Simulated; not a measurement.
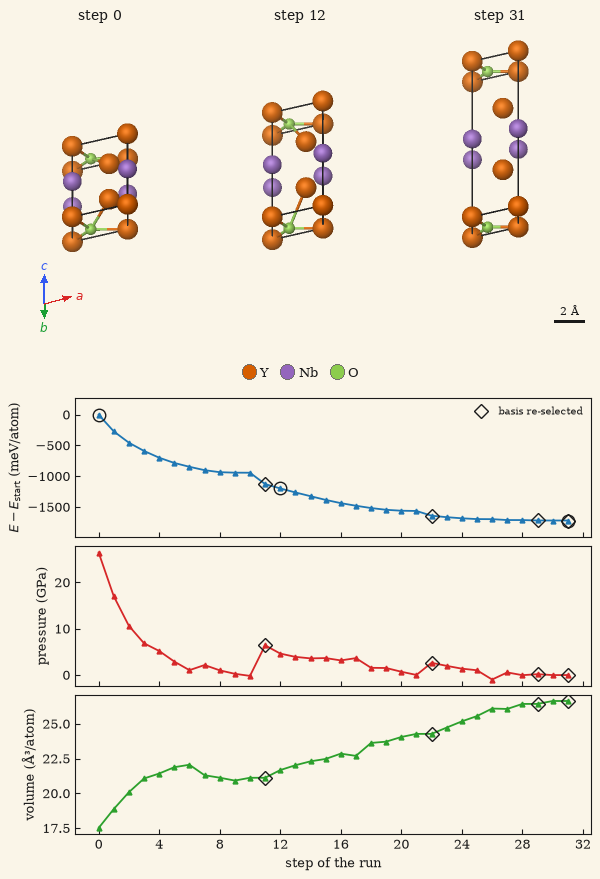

Frames of a relaxation of solid Y3NbO (a generated structure, set up in P-6m2) (coarse preliminary run), marked on the history of the run. Style: ball-and-stick. Shown: the cell of the calculation, from a free direction.

Computed with DFT PBE, scalar-relativistic, plane waves, PAW. (plane-wave cutoff 420 eV; k-point mesh 6 × 6 × 4; occupations gaussian; smearing width 0.1 eV; no spin polarisation; cell and atoms relaxed; force threshold 0.04 eV/Å; at most 70 steps)

Describe the path.

After 27 accepted moves (31 points after the start) the energy has fallen by 1719 meV per atom. Largest force component: 0.95 eV/Å at the start, 0.0013 eV/Å at the end. The pressure goes from 26.46 to −0.01 GPa. The SCF was repeated 4 times at an unchanged geometry on a basis and grid sized afresh for the cell, which shifted the energy by 184 meV per atom at most. The largest moves relative to the cell, 0.62 Å, are those of Y atoms. O and Nb stay in place. The drawn cell changes as follows: a = b 4.384 → 3.642 Å (−16.9 %), c 5.261 → 11.600 Å (+120.5 %); the volume changes by +52.1 %. Near-neighbour distances that change, for instance: Y–Y 2.619 → 7.014 Å, Nb–Y 2.631 → 5.800 Å, Y–Y 2.642 → 4.586 Å, O–Y 2.850 → 4.089 Å. Near contacts open, among them: O–Y (2.85 → 4.09 Å). The space group stays P-6m2 (No. 187). Energy changes below include the shifts from bases selected anew. From step 0 to 12: Y atoms move most (0.24 Å), volume +23.8 %, energy −1198 meV per atom. From step 12 to 31: Y atoms move most (0.27 Å), volume +22.9 %, energy −521 meV per atom.

Cost: the PBE cell relaxation behind this (5 atoms in its input) needed 3.5 min of wall time on one thread of Arm Neoverse V2, with a peak memory of 0.4 GiB. Launch command: `dft run input.yaml --threads 1 --pin off --max-ram 2560MiB --backend cpu --events-out ev --progress --plain --runs-dir out`. The host was shared, so the time is rough. The program was a development build.
